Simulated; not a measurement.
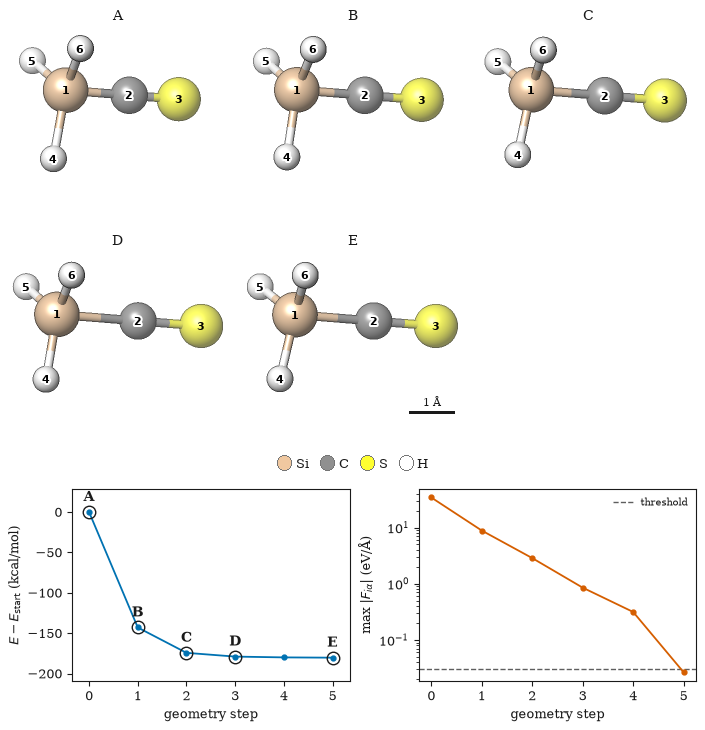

Frames of a relaxation of CH3SSi (charge +1), marked on the history of the run. The picture is a ball-and-stick view, seen at a tilt.

Theory: RKS PBE-D4/def2-SVP.

Input
```yaml
crystal:
  periodic: [false, false, false]
  atoms:
    - {symbol: Si, position_ang: [-0.331615, 0.412137, -0.268648]}
    - {symbol: C, position_ang: [0.532039, -0.664233, 0.431281]}
    - {symbol: S, position_ang: [1.204983, -1.500292, 0.976424]}
    - {symbol: H, position_ang: [-1.516386, -0.505794, -0.765694]}
    - {symbol: H, position_ang: [0.714659, 0.905435, -1.344315]}
    - {symbol: H, position_ang: [-0.603681, 1.352747, 0.970952]}
basis:
  gaussian: {orbitals: def2-SVP}
total_charge: 1
hamiltonian: {xc: pbe, dispersion: d4}
relax: {f_tol: 0.03, max_steps: 250}
```

Run as
```bash
dft run in.yaml --threads 2 --pin off --events-out ev --progress --plain --max-ram 4352MiB
```

> What happens along the run?

The largest move after the best rigid fit is that of S3, 0.54 Å. By element the largest moves are S 0.54 Å, H 0.23 Å, C 0.23 Å, Si 0.14 Å. Near-neighbour distances that change, for instance: Si1–S3 2.751 → 3.425 Å, Si1–C2 1.547 → 1.912 Å, C2–S3 1.204 → 1.513 Å, Si1–H4 1.579 → 1.498 Å. Among the angles between lasting bonds that change: C2–Si1–H4 99.0° → 102.3°, H4–Si1–H5 117.7° → 115.6°. The energy falls by 180.3 kcal/mol in 5 geometry steps. The largest force component goes from 34 to 0.027 eV/Å. From step 0 to 1: S3 moves most (0.19 Å), energy −142.9 kcal/mol. From step 1 to 2: S3 moves most (0.20 Å), energy −31.4 kcal/mol. From step 2 to 3: S3 moves most (0.15 Å), energy −4.65 kcal/mol. From step 3 to 5: Si1 moves most (0.07 Å), energy −1.33 kcal/mol.

```json
{"step": "0", "E − E(0), kcal/mol": "0.00", "largest force component, eV/Å": "34.1876"}
{"step": "1", "E − E(0), kcal/mol": "-142.92", "largest force component, eV/Å": "8.8322"}
{"step": "2", "E − E(0), kcal/mol": "-174.29", "largest force component, eV/Å": "2.8599"}
{"step": "3", "E − E(0), kcal/mol": "-178.94", "largest force component, eV/Å": "0.8519"}
{"step": "4", "E − E(0), kcal/mol": "-179.93", "largest force component, eV/Å": "0.3149"}
{"step": "5", "E − E(0), kcal/mol": "-180.27", "largest force component, eV/Å": "0.0267"}
```

Run time: the run behind this (6 atoms in its input) needed 5.5 s on 2 threads of Arm Neoverse V2. The host was shared, so the time is rough. The program was a development build.
